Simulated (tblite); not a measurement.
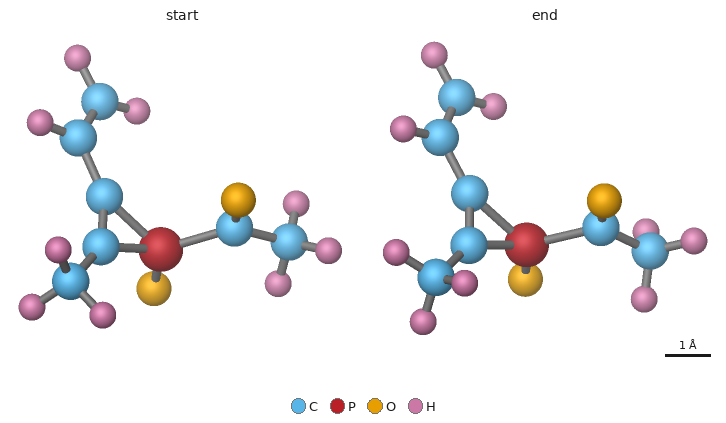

The structure of C$_{7}$H$_{9}$O$_{2}$P before (left) and after (right) a relaxation, at one scale.

Style: ball-and-stick. Shown at a tilt.

These are results of tblite, GFN2-xTB geometry optimisation, gas phase, not measurements. 

Q: Describe what moved and what it gained.

A: The largest move after the best rigid fit is that of an H atom, 0.85 Å. By element the largest moves are H 0.85 Å, O 0.36 Å, C 0.21 Å, P 0.20 Å. Some distances before and after: C–P 1.790 → 1.863 Å, C–C 1.463 → 1.425 Å, C–P 1.779 → 1.809 Å, C–H 1.103 → 1.076 Å. Among the angles between lasting bonds that change: P–C–C 122.6° → 111.0°, C–P–C 118.8° → 110.4°, C–C–O 120.7° → 128.3°. Among other motions, torsion angles change about C–C by about 45°, C–C by about 35°. After 144 geometry steps the energy has fallen by 11.0 kcal/mol. The run took 1.2 s on 1 thread of Arm Neoverse V1 (shared host).
